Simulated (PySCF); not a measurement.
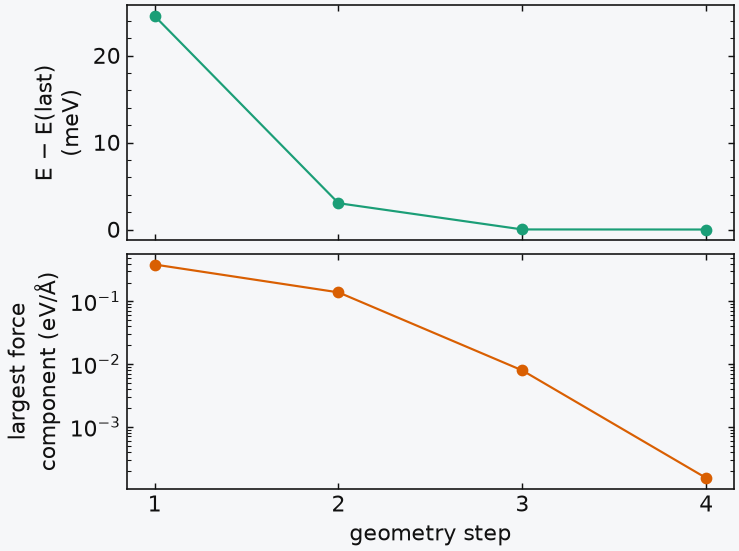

History of a geometry optimisation. OsH4 molecule; RKS-based PBE0, Os def2-TZVP with ECP60, H def2-TZVP; non-relativistic Hamiltonian with scalar-relativistic core potentials; density fitting (PySCF). The start has point group Td, which is kept. A held symmetry can leave a saddle point.

The optimisation met its thresholds at geometry 4, counting the start as the first. The energy fell by about 25 meV from the first step to the last. The largest force component goes from about 0.39 eV/Å at the start to 1.5 × 10⁻⁴ eV/Å at the end.

Time and hardware: the PySCF run behind this (5 atoms in its input) took 2.2 s (wall time) on 4 threads (processor not recorded).
